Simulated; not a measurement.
# Work function of Ru(0001) under B

PBE in the unnamed code; the work function is that of the covered face.

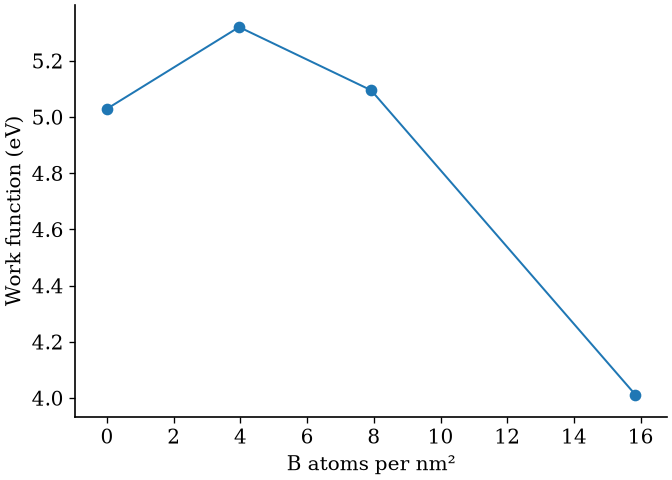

The clean face has 5.03 eV. With B the work function first rises to 5.32 eV at 4.0 per nm² and then falls to 4.01 eV at 15.8 per nm², the densest layer that was run. B was placed in fcc hollows in every run. Whether layers this dense form on the real surface, or with other sites, isn't tested.

Unless a measurement is named, the values are calculated.

Wall times in the study that this comes from, which may hold more runs than are used here (unnamed code, PBE, cutoff 420 eV), all on 4 threads of Arm Neoverse V2, shared host:

| run | formula | atoms | k-mesh | wall time |
| --- | --- | --- | --- | --- |
| relaxation of atoms | Ru | 4 | 13×13×1 | 9 s |
| relaxation of atoms and DOS | BRu16 | 17 | 7×7×1 | 2.5 min |
| relaxation of atoms and DOS | BRu8 | 18 | 7×7×1 | 6.5 min |
| relaxation of atoms | BRu4 | 5 | 13×13×1 | 28 s |
